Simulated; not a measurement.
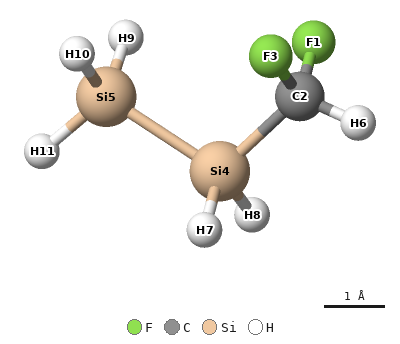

Starting structure of CH6F2Si2. Style: ball-and-stick. Shown at a tilt.

The start comes from PBE-D4/def2-SVP.

All numbers below come from RKS PBE0-D4/def2-TZVP.

The input:
```yaml
crystal:
  periodic: [false, false, false]
  atoms:
    - {symbol: F, position_ang: [-2.097073, 0.735603, -0.033691]}
    - {symbol: C, position_ang: [-1.057253, 0.985291, -0.901540]}
    - {symbol: F, position_ang: [-0.420430, 2.134901, -0.490425]}
    - {symbol: Si, position_ang: [0.198042, -0.491259, -0.805635]}
    - {symbol: Si, position_ang: [0.910531, -0.636588, 1.428098]}
    - {symbol: H, position_ang: [-1.495639, 1.181107, -1.909048]}
    - {symbol: H, position_ang: [1.338165, -0.209547, -1.746653]}
    - {symbol: H, position_ang: [-0.508674, -1.742498, -1.252353]}
    - {symbol: H, position_ang: [-0.273675, -0.873753, 2.323350]}
    - {symbol: H, position_ang: [1.594318, 0.640362, 1.830279]}
    - {symbol: H, position_ang: [1.877089, -1.780619, 1.578219]}
basis:
  gaussian: {orbitals: def2-TZVP}
hamiltonian: {xc: pbe0, dispersion: d4}
relax: {f_tol: 0.005, max_steps: 150}
```

Launched with:
```bash
dft run in.yaml --threads 4 --pin off --events-out ev --progress --plain --max-ram 10444MiB
```

**What does the optimiser find from here?**

The atom that moves furthest after the best rigid fit is F1 (0.070 Å). By element the largest moves are F 0.070 Å, H 0.057 Å, Si 0.039 Å, C 0.017 Å. Some distances before and after: C2–H6 1.116 → 1.096 Å, Si5–H11 1.505 → 1.487 Å, Si4–H7 1.505 → 1.487 Å, C2–Si4 1.940 → 1.925 Å. Bond angles that change, for instance: C2–Si4–Si5 106.9° → 109.4°. Over 6 geometry steps the energy falls by 3.47 kJ/mol. Largest force component: 0.63 eV/Å at the start, 0.0011 eV/Å at the end. Cost: 26 s on 4 threads of Arm Neoverse V1 (shared host).

History of the run:

```json
{"step": "0", "E − E(0), kJ/mol": "0.00", "largest force component, eV/Å": "0.6315"}
{"step": "1", "E − E(0), kJ/mol": "-3.11", "largest force component, eV/Å": "0.1521"}
{"step": "2", "E − E(0), kJ/mol": "-3.41", "largest force component, eV/Å": "0.0386"}
{"step": "3", "E − E(0), kJ/mol": "-3.45", "largest force component, eV/Å": "0.0373"}
{"step": "4", "E − E(0), kJ/mol": "-3.47", "largest force component, eV/Å": "0.0121"}
{"step": "5", "E − E(0), kJ/mol": "-3.47", "largest force component, eV/Å": "0.0183"}
{"step": "6", "E − E(0), kJ/mol": "-3.47", "largest force component, eV/Å": "0.0011"}
```

Final geometry:

```xyz
11

F    -2.1225    0.7736   -0.0869
C    -1.0578    0.9820   -0.9177
F    -0.4628    2.1491   -0.5286
Si    0.1904   -0.4766   -0.7703
Si    0.9258   -0.6505    1.4431
H    -1.4594    1.1430   -1.9252
H     1.3067   -0.1898   -1.7102
H    -0.5192   -1.7029   -1.2226
H    -0.2290   -0.9038    2.3420
H     1.6105    0.6032    1.8493
H     1.8827   -1.7843    1.5477
```

After the run, drawn alike:

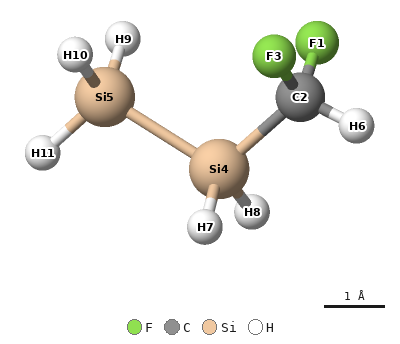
